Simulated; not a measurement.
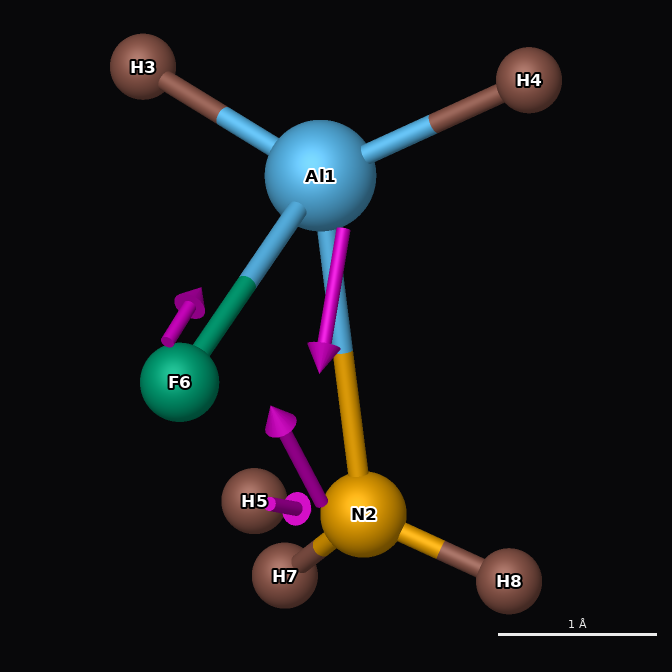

Arrows show the forces on the atoms, 0.3 Å of arrow for 1 eV/Å; forces under a tenth of the largest aren't drawn. Level of theory: PBE0-D4/def2-SVP.

> Along which bond is the force strongest?

Al1–N2, now 2.237 Å: the forces pull its atoms together, so a first step downhill shortens it.

List the force components in the frame of the picture (x right, y up, z towards the viewer), in eV/Å.

```csv
atom,Fx,Fy,Fz
Al1,−0.51,−3.06,0.65
N2,−1.08,2.05,1.91
H3,0.00,0.00,0.00
H4,0.00,0.00,0.00
H5,0.88,−0.16,−1.47
F6,0.72,1.16,−1.11
H7,−0.01,0.01,0.00
H8,0.00,0.00,0.01
```

Run time: the PBE0-D4/def2-SVP run behind this (8 atoms in its input) took 36 s of wall time on 2 threads of Arm Neoverse V1. The host was shared, so the time is rough. The program was a development build.
